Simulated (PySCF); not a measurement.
# C₆H₁₁ClOSi: what the fields show

```yaml
atoms:
  - { symbol: C, position_ang: [-2.3618, -0.6865, 0.8176] }
  - { symbol: C, position_ang: [-1.2605, 0.0465, 0.1275] }
  - { symbol: C, position_ang: [-1.7033, 1.2516, -0.6367] }
  - { symbol: C, position_ang: [0.0539, -0.2861, 0.1527] }
  - { symbol: C, position_ang: [0.5749, -1.4370, 0.8368] }
  - { symbol: O, position_ang: [1.7645, -1.7055, 0.8624] }
  - { symbol: C, position_ang: [1.0945, 0.5296, -0.5488] }
  - { symbol: Si, position_ang: [2.8861, -0.0878, -0.2736] }
  - { symbol: Cl, position_ang: [3.9057, 1.3954, -1.3153] }
  - { symbol: H, position_ang: [-3.0474, -1.0887, 0.0709] }
  - { symbol: H, position_ang: [-2.0197, -1.4993, 1.4480] }
  - { symbol: H, position_ang: [-2.9276, 0.0130, 1.4330] }
  - { symbol: H, position_ang: [-1.2966, 2.1553, -0.1818] }
  - { symbol: H, position_ang: [-1.3272, 1.2184, -1.6585] }
  - { symbol: H, position_ang: [-2.7864, 1.3306, -0.6592] }
  - { symbol: H, position_ang: [-0.1261, -2.1077, 1.3503] }
  - { symbol: H, position_ang: [1.0179, 1.5717, -0.2292] }
  - { symbol: H, position_ang: [0.8851, 0.5386, -1.6221] }
  - { symbol: H, position_ang: [3.4079, 0.1219, 1.0707] }
  - { symbol: H, position_ang: [3.2610, -1.2632, -1.0476] }
```

Geometry: GFN2-xTB.

These are results of PySCF, PBE0/pcSseg-1, SCF density, gas phase, non-relativistic, not measurements.

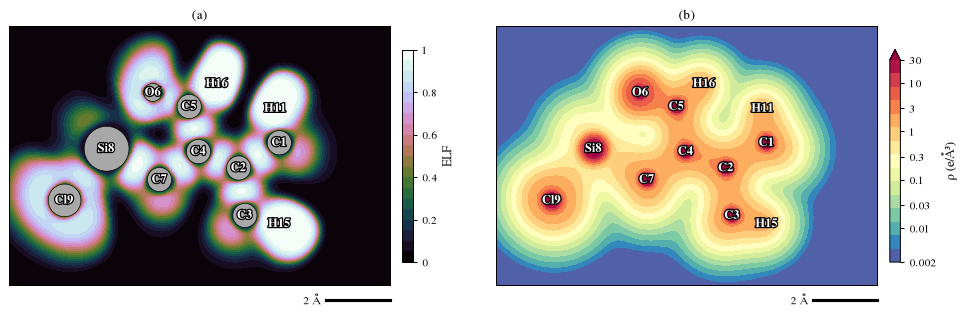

Figure 1. (a) ELF; (b) total electron density on the plane of atoms C5, C4 and C7. Grey discs cover the atomic cores in the ELF map.

What does the map show?

Answer.
- Atoms in the plane: C, O, Si, Cl and H.
- C–O (1.22 Å): ρ is about 3.2 e/Å³ halfway; the ELF peaks at about 0.90 between the atoms: a multiple bond.
- C–C (1.36 Å): the density is about 2.2 e/Å³ at the midpoint; the ELF peaks at about 0.95 between the atoms (a covalent bond).
- C–Si (1.91 Å): ρ at the midpoint is about 0.91 e/Å³; the ELF peaks at about 0.95 between the atoms, as expected for localised, covalent bonding.
- Si–Cl (2.08 Å): ρ at the midpoint is about 0.86 e/Å³; the ELF peaks at about 0.90 between the atoms, as expected for a shared but strongly polarised pair.
- C–H (1.08 Å): ρ at the midpoint is about 2 e/Å³; the ELF climbs to about 1 towards the hydrogen, as it does in any bond to H; a covalent bond by its length.
- The ELF also peaks beside Cl9 and O6, away from the bonds: lone-pair regions.

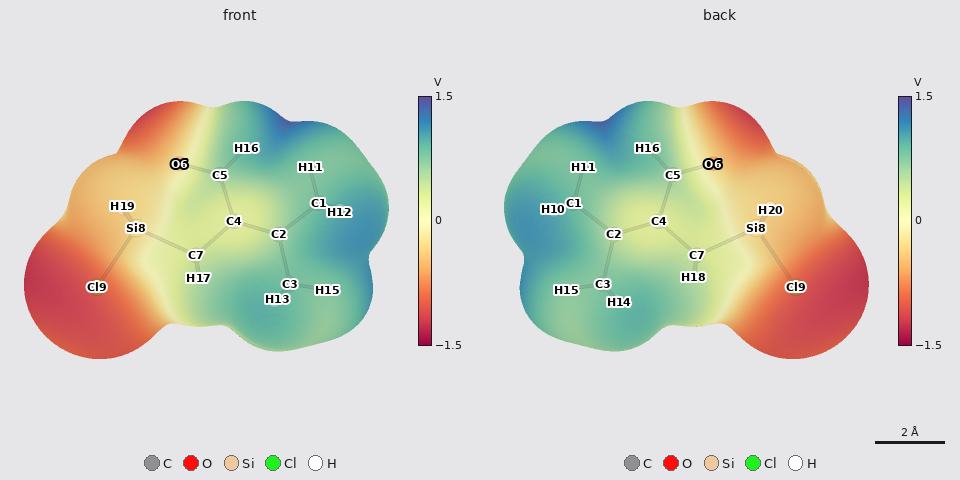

Figure 2. The molecular electrostatic potential painted on the density surface at 0.001 e/bohr³, seen from the front and from behind; red is negative and blue positive.

Which sites attract a positive test charge, and which a negative one?

Answer. A positive charge is drawn to the negative regions and a negative charge to the positive ones. The most negative region (about −1.2 V, or −28 kcal/mol for a unit charge) lies over Cl9, the most positive (about +1.3 V, or +30 kcal/mol for a unit charge) over H11 and H16.

How polar is the molecule by this calculation?

Answer. Its dipole moment is 7.40 D.

Time and hardware: the PBE0/pcSseg-1 NMR shielding run behind this (20 atoms in its input) took 1.7 min on one thread of Intel Xeon at 2.7 GHz, with a peak memory of 1 GiB. The host was shared with other jobs, which can slow a run.
